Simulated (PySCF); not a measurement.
AuF3HOP (Au(PF3)(OH))

The calculation's input:

```
{"job": {"kind": "hnmr", "xc": "PBE", "basis": {"default": "pcSseg-1", "Au": "x2c-TZVPall-2c"}, "rel": "so"}, "charge": 0, "multiplicity": 1}
Au    -0.029820     0.041880    -0.996700
P     -0.058180     0.100900     1.215760
F     -0.611140     1.356870     1.992040
F      1.268800    -0.025710     2.063740
F     -0.864510    -0.961960     2.062100
O     -0.077990     0.107580    -2.958090
H      0.372830    -0.619570    -3.378850
```

Command:

```sh
OMP_NUM_THREADS=1 python heavy_run.py task.json out
```

Geometry: GFN2-xTB.

The calculation used PBE/pcSseg-1 Au:x2c-TZVPall-2c, SCF density, gas phase, X2C in PySCF.

> What can the converged electron density and electron localisation function tell about the bonding?

P–F (1.58 Å): ρ at the midpoint is about 1.4 e/Å³; the ELF peaks at about 0.80 in the valence shell of F, 0.6 Å from its nucleus, and is about 0.65 at the midpoint.
Au–O (1.96 Å): ρ at the midpoint is about 0.99 e/Å³; the ELF is about 0.20 at the midpoint.
P–Au (2.21 Å): ρ at the midpoint is about 0.87 e/Å³; the ELF peaks at about 0.85 between the atoms.
O–H (0.95 Å): the density is about 3.7 e/Å³ at the midpoint; the ELF climbs to about 1 towards the hydrogen, as it does in any bond to H; a covalent bond by its length.

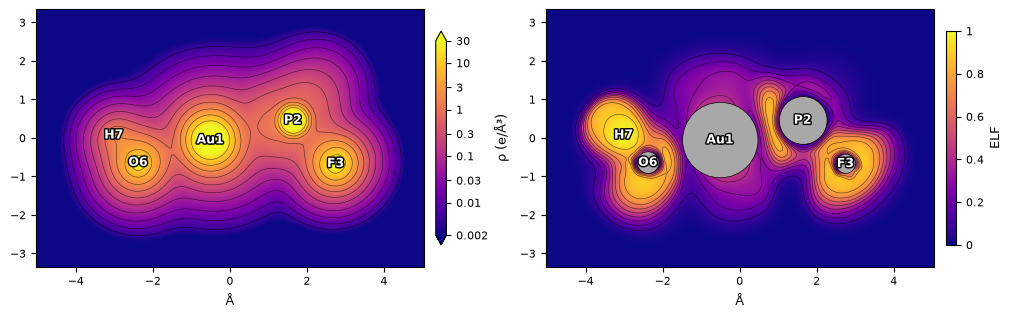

Computed electron density and electron localisation function on the plane of atoms Au1, P2 and F3, in this order. Grey discs cover the atomic cores in the ELF map. 

The PBE/pcSseg-1 Au:x2c-TZVPall-2c NMR shielding run behind this (7 atoms in its input) took 78 s (wall time) on one thread of Intel Xeon 6975P-C, with a peak memory of 0.94 GiB. The host was shared with other jobs, which can slow a run.
